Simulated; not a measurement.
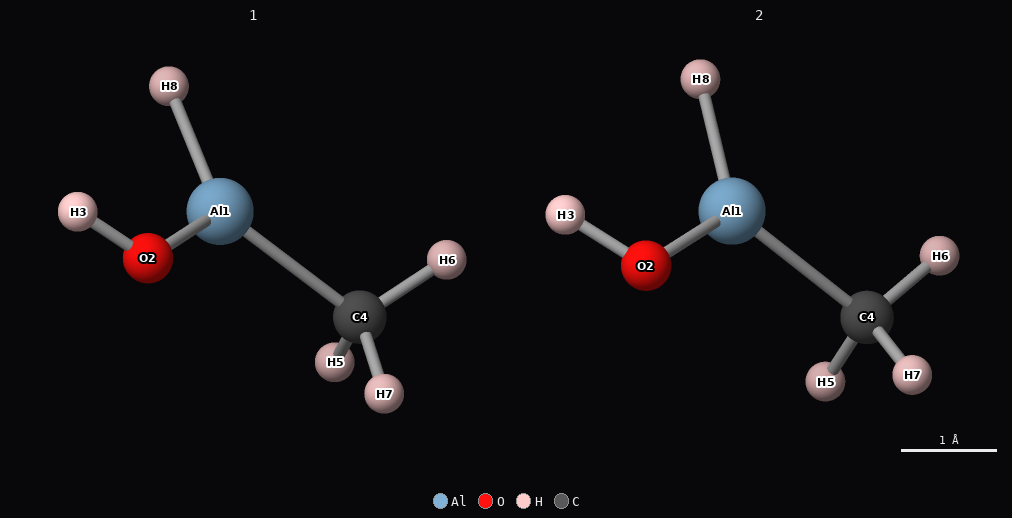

Two geometries of CH5AlO, drawn at one scale. One is the start of a relaxation, the other its converged end. The picture is a ball-and-stick view, seen from a free direction.

Computed with RKS PBE/def2-SVP. (no spin polarisation; force threshold 0.02 eV/Å; at most 40 steps)

> Which of the two is the end point?

Structure 1 is the relaxed one. The run prepares the start of a later molecular dynamics calculation, from a guessed geometry. The largest moves after the best rigid fit, 0.35 Å, are those of H6 and H8. By element the largest moves are H 0.35 Å, O 0.13 Å, Al 0.12 Å, C 0.03 Å. Near-neighbour distances that change, for instance: Al1–O2 1.780 → 1.727 Å, Al1–H8 1.560 → 1.605 Å, O2–H3 1.010 → 0.970 Å, Al1–C4 1.970 → 1.955 Å. Bond angles that change, for instance: Al1–O2–H3 109.5° → 122.5°, C4–Al1–H8 120.0° → 124.5°, O2–Al1–C4 120.0° → 116.8°. Among other motions, groups turn about Al1–C4 by about 25°. After 10 accepted moves (12 points after the start) the energy has fallen by 0.133 eV. Largest force component: 1.5 eV/Å at the start, 0.016 eV/Å at the end. The line search rejected the trial steps at points 1, 11 of the run, counted from 0. The forces were under the threshold at step 5 (counted from 0), but the run went on from there.

The PBE/def2-SVP relaxation behind this (8 atoms in its input) took 25 s of wall time on one thread of Arm Neoverse V1, with a peak memory of 0.13 GiB. Launch command: `dft run input.yaml --threads 1 --pin off --max-ram 2048MiB --backend cpu --events-out ev --progress --plain --runs-dir out`. The host was shared with other jobs. The program was a development build.
